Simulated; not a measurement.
H20CO9: several calculations on one system

## 1. Relaxation

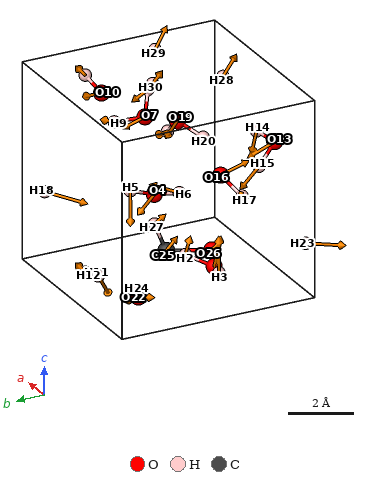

A relaxation of an amorphous cell of composition H20CO9. The starting structure is drawn; orange arrows show the displacements, at their true length.

The picture is a ball-and-stick view of the cell of the calculation, seen from a free direction.

The cell holds 8 H2O + 1 CH3OH. The run prepares the start of a later molecular dynamics calculation, from a guessed geometry.

Computed with DFT LDA, scalar-relativistic, plane waves, PAW.

Input
```yaml
accuracy: low
crystal:
  lattice:
    - [6.745997, 0.0, 0.0]
    - [0.0, 6.745997, 0.0]
    - [0.0, 0.0, 6.745997]
  atoms:
    - { symbol: O, position: [0.1735271, 0.4313043, 0.1788706] }
    - { symbol: H, position: [0.2575767, 0.5371884, 0.2272273] }
    - { symbol: H, position: [0.0405346, 0.4755617, 0.2099902] }
    - { symbol: O, position: [0.4757497, 0.5855516, 0.4538405] }
    - { symbol: H, position: [0.4604617, 0.7182327, 0.5065297] }
    - { symbol: H, position: [0.3565869, 0.5174788, 0.4960359] }
    - { symbol: O, position: [0.7944116, 0.4686149, 0.692346] }
    - { symbol: H, position: [0.8888855, 0.4042647, 0.7792245] }
    - { symbol: H, position: [0.8497859, 0.599455, 0.6716412] }
    - { symbol: O, position: [0.5958931, 0.7973708, -0.0362391] }
    - { symbol: H, position: [0.5243552, 0.8511093, 0.0760491] }
    - { symbol: H, position: [0.7339278, 0.8103948, 0.0010564] }
    - { symbol: O, position: [0.2313362, 0.0870197, 0.7155642] }
    - { symbol: H, position: [0.3734513, 0.1074305, 0.7164877] }
    - { symbol: H, position: [0.1814366, 0.1938353, 0.6336214] }
    - { symbol: O, position: [0.7594686, 0.0939336, 0.3314169] }
    - { symbol: H, position: [0.6480568, 0.0399039, 0.2587373] }
    - { symbol: H, position: [0.7950066, -0.0105644, 0.4232393] }
    - { symbol: O, position: [0.4012655, 0.50443, 0.8402292] }
    - { symbol: H, position: [0.2977384, 0.4238214, 0.7819322] }
    - { symbol: H, position: [0.5072085, 0.5002481, 0.7434163] }
    - { symbol: O, position: [0.051315, 0.8881021, 0.1699911] }
    - { symbol: H, position: [0.0743374, 1.0070271, 0.2470686] }
    - { symbol: H, position: [0.1832321, 0.8419506, 0.1370962] }
    - { symbol: C, position: [0.7021438, 0.4060217, 0.0368491] }
    - { symbol: O, position: [0.5951693, 0.2245355, 0.0473895] }
    - { symbol: H, position: [0.7015866, 0.4676364, 0.1861426] }
    - { symbol: H, position: [0.5941882, 0.167501, -0.0846007] }
    - { symbol: H, position: [0.8564587, 0.3840484, -0.0093556] }
    - { symbol: H, position: [0.6321533, 0.5131195, -0.0634614] }
basis:
  ecutwfc: 420.0
kpoints:
  mp_grid: { grid: [1, 1, 1] }
hamiltonian:
  xc: lda
scf:
  occupations: { method: fermi_dirac, width: 0.05 }
  lower_state_search: "off"
relax:
  f_tol: 0.3
  max_steps: 15
  adjacent_minimum: "off"
```

Launched with:
```bash
dft run input.yaml --threads 1 --pin off --max-ram 3072MiB --backend cpu --events-out ev --progress --plain --runs-dir out
```

What did the optimiser do to the structure, and how much energy did it gain?

Over 14 geometry steps the energy falls by 195 meV per atom. Largest force component left free by the constraints: 2 eV/Å at the start, 0.21 eV/Å at the end. The largest move is that of H18, 1.56 Å along [−3 −2 0]. Largest moves by element: H 1.56 Å, O 1.21 Å, C 0.62 Å. The lattice vectors keep their values. Among the contacts that change: O22–H23 0.969 → 1.051 Å, O10–H12 0.969 → 1.035 Å, O13–H15 0.969 → 1.029 Å, O16–H17 0.969 → 1.018 Å. Among the angles between lasting bonds that change: C25–O26–H28 107.4° → 112.9°, H11–O10–H12 104.0° → 109.2°, H14–O13–H15 104.0° → 107.7°.

Limits of the set-up: the program's low-accuracy preset was used; the periodic images lie only 6.7 Å apart, so the values are limited by the cell's size.

## 2. Dynamics

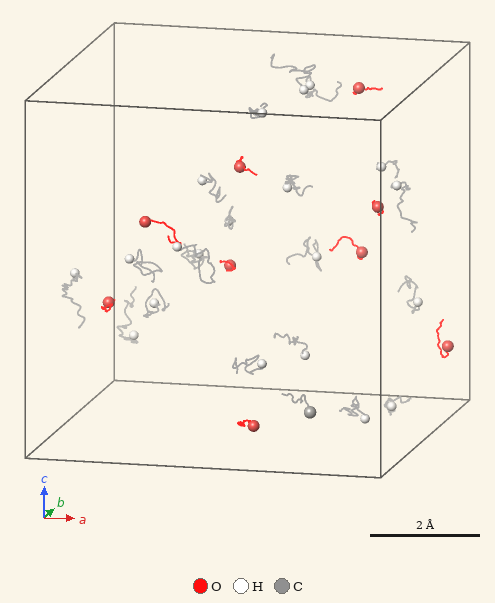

First-principles dynamics of a periodic cell with 8 H2O + 1 CH3OH at 0.953 g/cm³, 150 fs long. Lines trace each atom's path, in the colour of its element; spheres stand at the starting positions. Seen slightly off an axis in the simulation cell.

All numbers below come from DFT LDA, scalar-relativistic, plane waves, PAW. Settings: plane-wave cutoff 420 eV; k-point mesh 1 × 1 × 1; Fermi-Dirac smearing 0.05 eV; low-accuracy preset; Langevin thermostat (NVT); set temperature 400 K; time step 0.5 fs; H given the mass 2.014 u; friction 0.02 per fs.

**Describe the motion.**

Root-mean-square distances from the starting positions over the second half, with the common drift of all atoms taken out: H 0.47 Å, C 0.44 Å, O 0.40 Å. The heavy atoms stay within a fraction of a molecule's size of their starting places; so short a run doesn't tell a liquid from a solid. Bond changes: one H–O bond forms at about 126 fs. Over the second half the temperature averages 448 K (spread ±49 K). The potential energy in the second half lies on average 44.3 meV per atom above the first frame.

Limits of the set-up: the program's low-accuracy preset was used; masses were changed (H 2.014 u), which shifts the vibrations; the periodic images lie only 6.7 Å apart, so the values are limited by the cell's size.

## 3. Dynamics

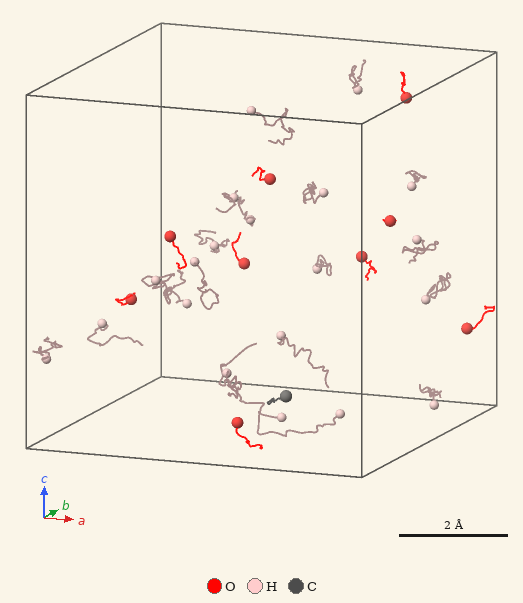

First-principles dynamics of a periodic cell with 8 H2O + 1 CH3OH at 0.953 g/cm³, 150 fs long. It starts from the last geometry of an earlier run, with fresh velocities. Lines trace each atom's path, in the colour of its element; spheres stand at the starting positions. Seen slightly off an axis in the simulation cell.

Method: DFT LDA, scalar-relativistic, plane waves, PAW. Settings: plane-wave cutoff 420 eV; k-point mesh 1 × 1 × 1; Fermi-Dirac smearing 0.05 eV; low-accuracy preset; Langevin thermostat (NVT); set temperature 400 K; time step 0.75 fs; H given the mass 2.014 u; friction 0.02 per fs.

**Describe the motion.**

Root-mean-square distances from the starting positions over the second half, with the common drift of all atoms taken out: H 0.77 Å, O 0.51 Å, C 0.31 Å. The heavy atoms stay within a fraction of a molecule's size of their starting places; so short a run doesn't tell a liquid from a solid. Bond changes: one H–O bond breaks at about 56 fs. Over the second half the temperature averages 422 K (spread ±43 K). The potential energy in the second half lies on average 0.5 meV per atom below the first frame. The self-consistency threshold is loose, so the forces are noisy.

Limits of the set-up: the program's low-accuracy preset was used; masses were changed (H 2.014 u), which shifts the vibrations; the periodic images lie only 6.7 Å apart, so the values are limited by the cell's size.

Wall times with 30 atoms in the input: LDA relaxation, 28 s; LDA dynamics run (2 runs), 1.9 to 5.7 min each. They ran on one thread of Arm Neoverse V1. Each time covers all that its run computed. The hosts were shared, so the times are rough. The program was a development build.
